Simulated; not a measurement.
The compound is FeI2 (1T sheet).

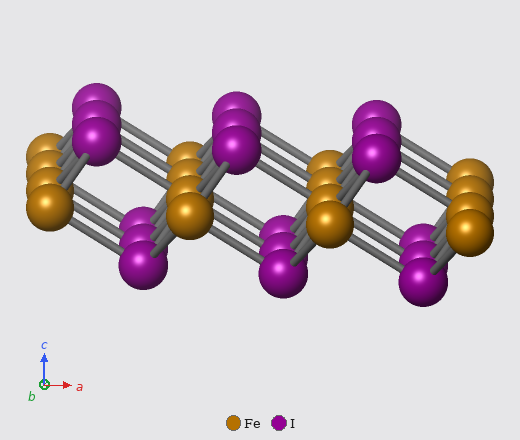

The structure (iron orange, iodine purple). 3×3×1 cells are drawn. Some periodic images of atoms are drawn too.

The cell holds 3 atoms: 1 Fe and 2 I. Cell: a = 3.790 Å, b = 3.790 Å, c = 30.583 Å, α = 90.0°, β = 90.0°, γ = 120.0°. Vacuum lies along c.

```xyz
3
Lattice="0.0000 2.6796 2.6796 2.6796 -2.6796 0.0000 17.6570 17.6570 -17.6570" Properties=species:S:1:pos:R:3
Fe    5.5978    5.5978   -5.5978
I     8.1680    5.4884   -5.4884
I     5.7072    5.7072   -3.0276
```

The structure was relaxed with PBEsol. The structure was generated from a model, not taken from a measurement. The runs that relaxed it are not among those shown. The program's search for lower electronic states was switched off, so nothing shows that the state found is the lowest. Spin-orbit coupling is left out unless a run names it. PAW set soft_2, made with PBE.

A constrained-RPA run (non-magnetic PBEsol; Fe eg, bands c1 to c2, 6×6×1 mesh, medium accuracy) builds 2 functions on bands 0.99 eV wide, with 0.0 electrons in the window. The bare on-site interaction is 12.2 eV and the bare J 0.48 eV.

Q: What U and J survive the screening?

On the Fe eg shell, U = 1.64 eV (13 % of the bare value), U′ = 1.11 eV, J = 0.27 eV.

The parent state is non-magnetic and the interaction static (zero frequency); U depends on the window and the orbitals, so it belongs to this model alone.

Measured cost: 5.8 min on 4 threads of Arm Neoverse V1, shared host (SCF and constrained RPA, PBEsol, FeI2, 3 atoms, k-mesh 6×6×1, cutoff 420 eV, screening k-mesh 6×6×1).

[Paths, hosts, dates, memory and timing lines, banners, echoed tables and standing remarks are left out of the program output.]

[Logs are printed without paths, hosts, clocks, repeated set-up lines and the standing remarks that a program may print on its own settings, such as how far it seeks lower states.]

[Runs of the session that timed out or met a known fault of the program may be left out.]

[Hosts, paths, dates, database ids (printed as entryN), source tags and the programs' standing remarks are cut or masked in the printed files.]
